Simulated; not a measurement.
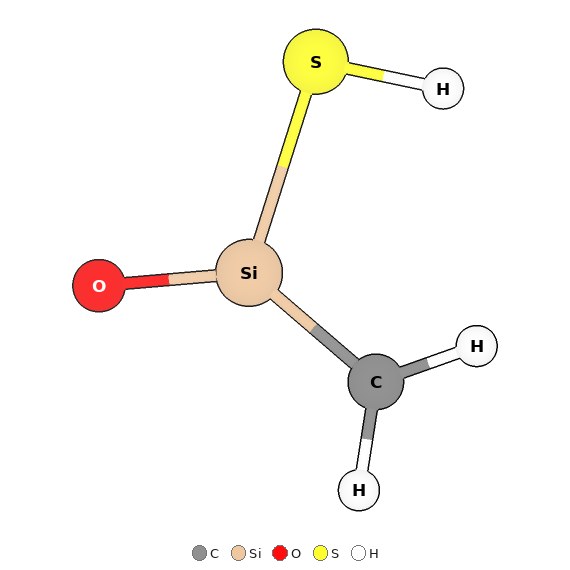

Charge −1, singlet. Computed geometry: PBE0-D4/def2-TZVPD optimisation. No frequency run is at hand to confirm it as a minimum. Method: RKS r2SCAN-D4/def2-TZVPPD.

**Estimate the dispersion correction.**

−4.5 kJ/mol.

Cost: the r2SCAN-D4/def2-TZVPPD run behind this (7 atoms in its input) took 7 s of wall time on 2 threads of Arm Neoverse V1. The host was shared with other jobs. The program was a development build.
